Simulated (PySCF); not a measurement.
## NMR shielding calculation, with input and output: C3H5FOS

The run: NMR shielding calculation of C3H5FOS. Method and program: GIAO PBE0/pcSseg-1 NMR shielding, non-relativistic, gas phase (PySCF 2.14.0).

The geometry comes from this level: GFN2-xTB, MD frame at 625 fs, 600 K. It belongs to a series of runs on one base structure; here: MD frame at 625 fs, 600 K. Figures and captions count atoms from 1; the log counts them from 0 in places.

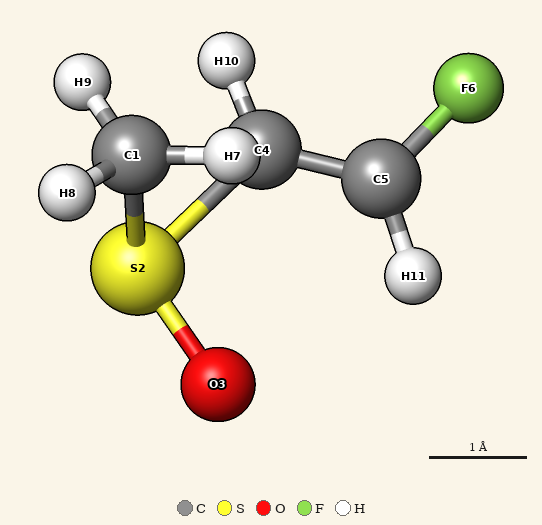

The structure as given in the input (ball-and-stick view, seen at a tilt; atoms are numbered from 1 in the order of the input). Bond lengths as drawn: C–C 1.28 Å, C–F 1.39 Å, C–H 1.04 to 1.13 Å, C–S 1.88 to 1.90 Å and O–S 1.49 Å.

Key numbers

| quantity | value |
| --- | --- |
| outcome | converged |
| total energy | −689.959505 hartree |
| HOMO | −7.26 eV |
| LUMO | −0.70 eV |
| dipole moment | 3.17 D |
| isotropic shielding, C | 25.3 to 121.2 ppm |
| isotropic shielding, S | 164.6 ppm |
| isotropic shielding, O | 261.8 ppm |
| isotropic shielding, F | 307.8 ppm |
| isotropic shielding, H | 24.4 to 29.5 ppm |
| hardware | 1 CPU thread, shared host |
| wall time | 32 s |
| peak memory | 0.66 GiB |

Input
```
{"job": {"kind": "nmr", "xc": "PBE0", "basis": "pcSseg-1", "pop": false}, "charge": 0, "multiplicity": 1}
C     -0.479300    -0.328200    -0.398000
S      0.099100    -2.129300    -0.544800
O     -0.289500    -2.971300     0.615300
C      1.714700    -1.388300     0.060400
C      2.035400    -1.531600     1.292900
F      3.247600    -0.980400     1.680800
H     -0.251700    -0.127500     0.645000
H     -1.582500    -0.225000    -0.602400
H      0.096200    -0.041300    -1.267100
H      2.229200    -0.804600    -0.627700
H      1.666500    -2.339200     1.878300
```

The first line tells a small driver script what to run in PySCF; the rest is the geometry in Å.

Launched with:
```bash
OMP_NUM_THREADS=1 python <driver script> task.json out
```

The program's output
```
coarse grid: 10160 points
cycle   1  E = -689.7323960649  dE =  9.782e-01  |g| = 9.485e-01  |ddm| = 3.129e+00
cycle   2  E = -688.8601272044  dE =  8.723e-01  |g| = 2.245e+00  |ddm| = 3.634e+00
cycle   3  E = -689.8781788185  dE = -1.018e+00  |g| = 3.315e-01  |ddm| = 3.137e+00
cycle   4  E = -689.8990914012  dE = -2.091e-02  |g| = 1.461e-01  |ddm| = 4.146e-01
cycle   5  E = -689.9036189546  dE = -4.528e-03  |g| = 2.789e-02  |ddm| = 1.286e-01
cycle   6  E = -689.9037756857  dE = -1.567e-04  |g| = 1.158e-02  |ddm| = 2.848e-02
cycle   7  E = -689.9038064130  dE = -3.073e-05  |g| = 2.578e-03  |ddm| = 1.166e-02
cycle   8  E = -689.9038078453  dE = -1.432e-06  |g| = 7.942e-04  |ddm| = 3.111e-03
final grid: 95048 points
cycle   9  E = -689.9594774739  dE = -1.758e-05  |g| = 1.107e-02  |ddm| = 2.547e-02
cycle  10  E = -689.9594212917  dE =  5.618e-05  |g| = 1.967e-02  |ddm| = 2.831e-02
cycle  11  E = -689.9595026769  dE = -8.139e-05  |g| = 3.052e-03  |ddm| = 2.059e-02
cycle  12  E = -689.9595045883  dE = -1.911e-06  |g| = 3.256e-04  |ddm| = 2.765e-03
cycle  13  E = -689.9595046053  dE = -1.699e-08  |g| = 1.388e-04  |ddm| = 3.133e-04
cycle  14  E = -689.9595046084  dE = -3.100e-09  |g| = 3.838e-05  |ddm| = 1.259e-04
cycle  15  E = -689.9595046087  dE = -3.370e-10  |g| = 8.250e-06  |ddm| = 5.413e-05
```

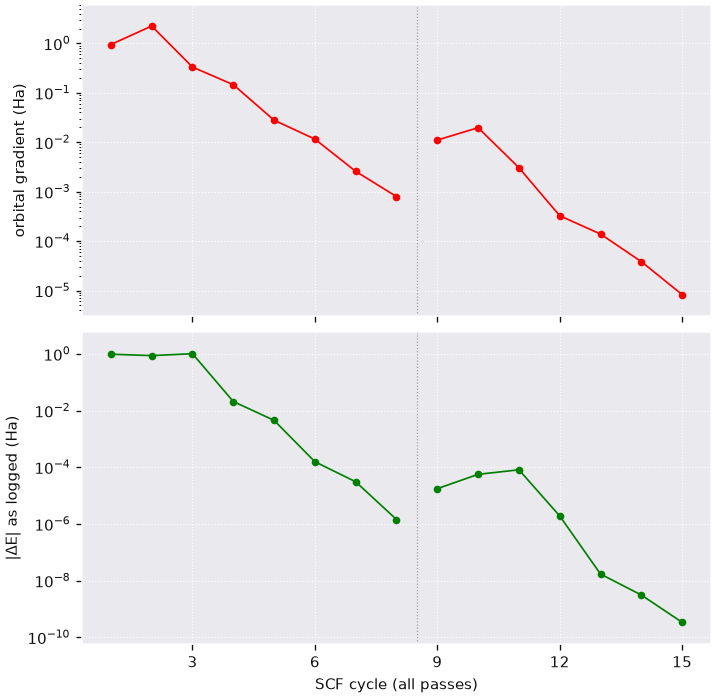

Convergence of the self-consistent field: orbital gradient and size of the energy change against the SCF cycle. The dotted line marks the change from a coarse to the final integration grid. The first 8 cycles use a coarse grid, the final grid takes over at cycle 9, and the field converges after 15 cycles in all.

```
converged SCF energy = -689.9595046087

GIAO shielding tensors (ppm)
atom      isotropic    diamagn.    paramagn.     s11        s22        s33       span
  0 C      121.151     253.564    -132.413     94.042    106.975    162.437     68.395
  1 S      164.597    1051.755    -887.159    -35.788     70.930    458.647    494.435
  2 O      261.784     395.093    -133.309     45.754    291.130    448.469    402.714
  3 C       32.652     266.302    -233.650    -72.454     49.481    120.928    193.382
  4 C       25.276     246.286    -221.010    -68.269     66.283     77.814    146.082
  5 F      307.755     470.157    -162.402    181.476    298.699    443.089    261.613
  6 H       28.182      32.031      -3.849     24.740     29.546     30.262      5.522
  7 H       27.761      29.297      -1.536     24.872     25.660     32.750      7.878
  8 H       29.488      32.259      -2.771     26.125     28.306     34.031      7.906
  9 H       25.295      33.702      -8.406     20.761     26.612     28.513      7.752
 10 H       24.367      29.055      -4.688     21.315     22.750     29.036      7.721
```

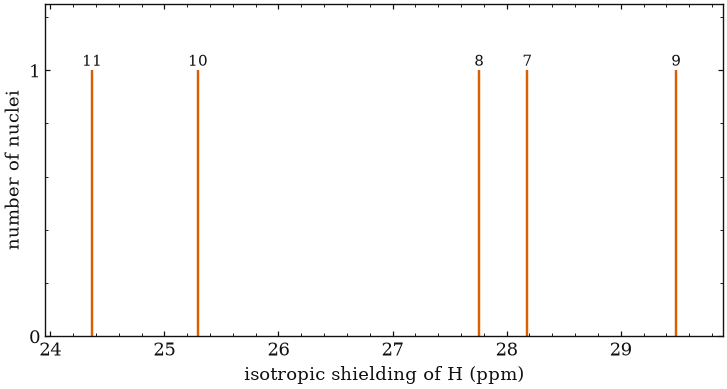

Isotropic shieldings of the hydrogen nuclei in this fixed geometry, labelled by atom number; shielding grows to the right, so chemical shift grows to the left. The least shielded is H11 (24.4 ppm), the most shielded H9 (29.5 ppm).

Hardware: one thread of Intel Xeon at 2.5 GHz. The machine was shared with other jobs.
